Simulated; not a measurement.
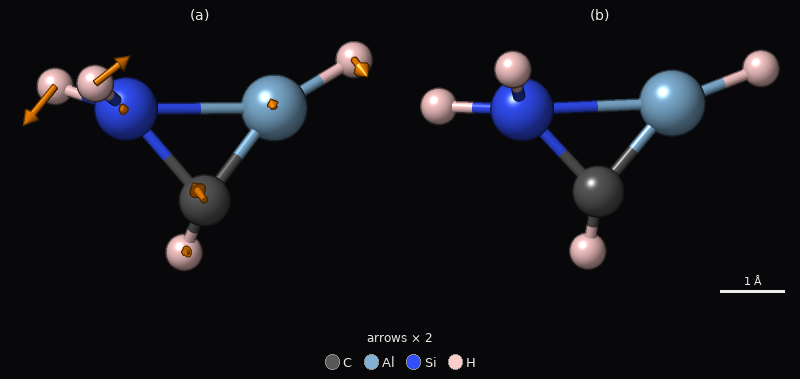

The structure of CH4AlSi (multiplicity 2) before (left) and after (right) a relaxation, at one scale. The orange arrows give the displacements, 2 times their true length.

A ball-and-stick model, seen at a tilt.

Computed with UKS PBE0-D4/def2-TZVP. (force threshold 0.005 eV/Å; at most 200 steps)

### Describe what moved and what it gained.

The energy falls by 0.354 eV in 7 accepted moves (8 points after the start). Largest force component: 1.3 eV/Å at the start, 0.004 eV/Å at the end. The line search rejected the trial step at point 6 of the run, counted from 0. The largest move after the best rigid fit is that of an H atom, 0.43 Å. Largest moves by element: H 0.43 Å, C 0.27 Å, Al 0.10 Å, Si 0.09 Å. Some distances before and after: C–Si 1.916 → 1.793 Å, Al–C 1.930 → 1.859 Å, Al–H 1.607 → 1.578 Å, H–Si 1.480 → 1.492 Å. Among the angles between lasting bonds that change: Al–Si–H 124.8° → 106.8°, Al–Si–H 123.9° → 138.6°, Si–C–H 113.8° → 126.1°. Cost: 36 s on 2 threads of Arm Neoverse V2 (shared host).
